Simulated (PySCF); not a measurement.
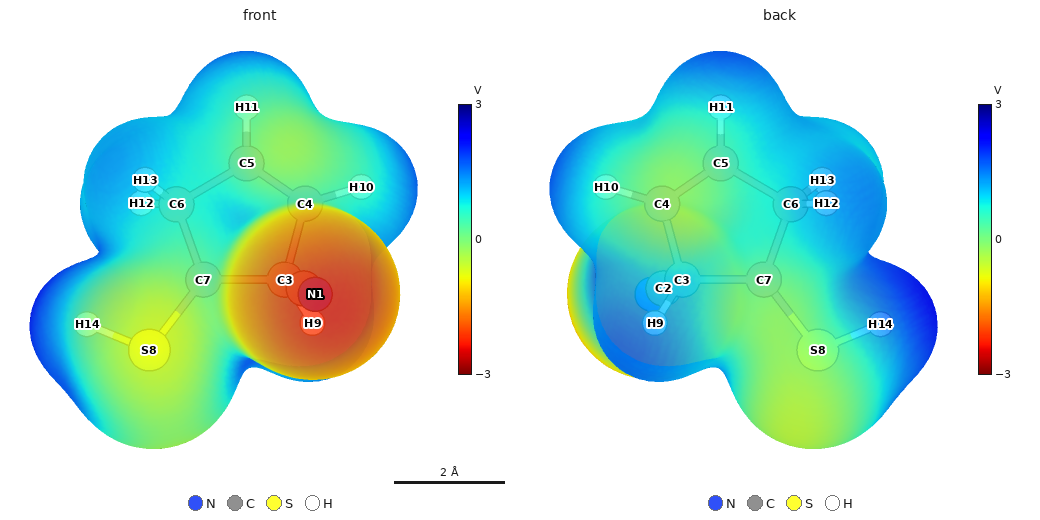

The picture shows: C$_{6}$H$_{6}$NS (doublet). The electrostatic potential painted on the density surface at 0.004 e/bohr³, seen from the front and from behind; red is negative and blue positive.

Geometry: GFN2-xTB.

The calculation used UKS B3LYP, pcH-1 on C H N S, non-relativistic, mean-field spin-orbit, GIAO in PySCF 2.14.0, density-fitted response routines.

```json
{"atom": "N", "x (Å)": "-1.6635", "y (Å)": "-2.5352", "z (Å)": "-0.7340"}
{"atom": "C", "x (Å)": "-1.1233", "y (Å)": "-1.7864", "z (Å)": "-0.0596"}
{"atom": "C", "x (Å)": "-0.3968", "y (Å)": "-0.8058", "z (Å)": "0.7256"}
{"atom": "C", "x (Å)": "-1.1989", "y (Å)": "0.4691", "z (Å)": "0.8255"}
{"atom": "C", "x (Å)": "-0.6404", "y (Å)": "1.4552", "z (Å)": "0.1429"}
{"atom": "C", "x (Å)": "0.6391", "y (Å)": "1.0443", "z (Å)": "-0.5226"}
{"atom": "C", "x (Å)": "0.8270", "y (Å)": "-0.3466", "z (Å)": "-0.0124"}
{"atom": "S", "x (Å)": "2.0077", "y (Å)": "-1.4637", "z (Å)": "-0.5998"}
{"atom": "H", "x (Å)": "-0.1727", "y (Å)": "-1.2529", "z (Å)": "1.7047"}
{"atom": "H", "x (Å)": "-2.1220", "y (Å)": "0.5032", "z (Å)": "1.3758"}
{"atom": "H", "x (Å)": "-1.0259", "y (Å)": "2.4552", "z (Å)": "0.0492"}
{"atom": "H", "x (Å)": "1.4732", "y (Å)": "1.7031", "z (Å)": "-0.2491"}
{"atom": "H", "x (Å)": "0.5439", "y (Å)": "1.0923", "z (Å)": "-1.6171"}
{"atom": "H", "x (Å)": "2.8518", "y (Å)": "-0.5324", "z (Å)": "-1.0514"}
```

### Where is the surface potential most negative and most positive?

The most negative region (about −2.2 V, or −51 kcal/mol for a unit charge) lies over N1, the most positive (about +2.1 V, or +48 kcal/mol for a unit charge) over H14. N1 is a likely acceptor of a hydrogen bond.

Timing: the PySCF run behind this (14 atoms in its input) took 89 s of wall time on one thread of Arm Neoverse V1, with a peak memory of 1 GiB. The host was shared with other jobs, which can slow a run.
